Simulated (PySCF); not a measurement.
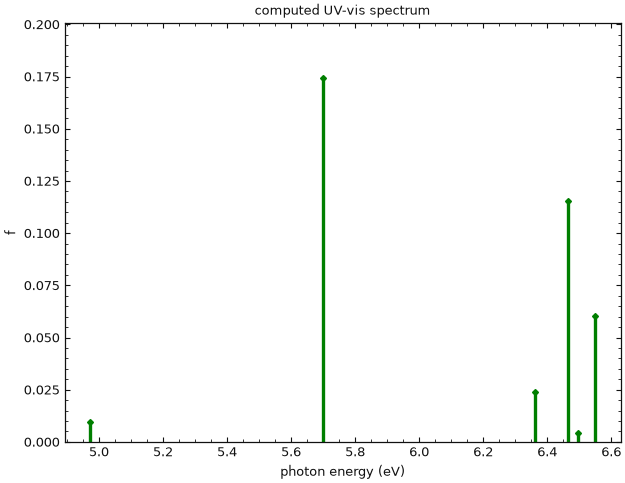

Vertical TDDFT excitations, CAM-B3LYP/def2-SVPD in PySCF, at a PBE0-D3(BJ)/def2-SVP geometry (no frequency check), gas phase. Only the first 6 singlet excitations are included.

> Which molecule gives this spectrum?
A. C₄H₃NO₂S, SMILES O=[N+]([O-])c1cccs1
B. C₅H₄ClF₃N₂, SMILES Cn1nc(C(F)(F)F)cc1Cl
C. SiP₂H₄F₂ (SiH3PHPF2), SMILES FP(F)P[SiH3]

Option C. Its lowest singlet lies at 4.97 eV (f = 0.010) and the brightest of those computed is S2 at 5.70 eV (218 nm), f = 0.174, mainly HOMO → LUMO+1 (81 %).

Note: one conformer of a flexible molecule; core orbitals are frozen in the response.

Time and hardware: 3 timed runs behind this (TDDFT CAM-B3LYP/def2-SVPD; inputs of 9 to 15 atoms) took 30 s to 1.7 min of wall time each, on one thread of Arm Neoverse N1 or Arm Neoverse V1. The hosts were shared with other jobs.
